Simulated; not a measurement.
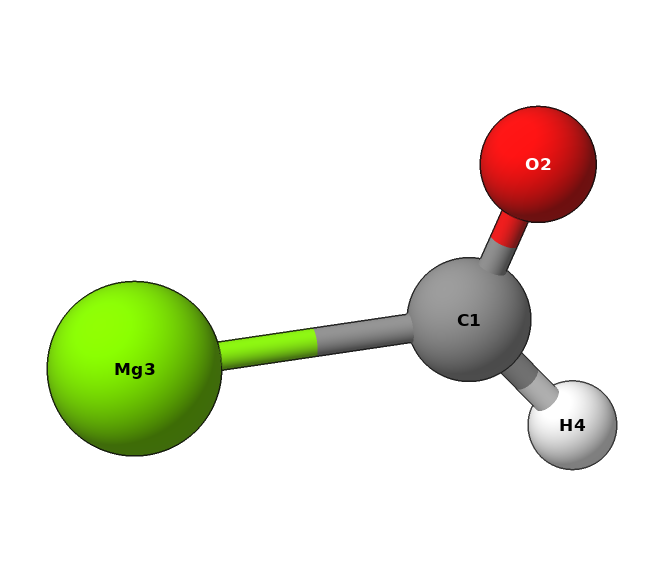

Numbered structure. The species is neutral and a spin doublet. The geometry was computed by an optimisation with PBE-D4/def2-SVP. No frequency run is at hand to confirm it as a minimum.

List the bonds and their lengths.

| bond | length (Å) |
| --- | --- |
| C1–O2 | 1.214 |
| C1–Mg3 | 2.301 |
| C1–H4 | 1.148 |

The calculation behind this (4 atoms in its input) took 20 s of wall time on 2 threads of Arm Neoverse V2. The host was shared, so the time is rough. The program was a development build.
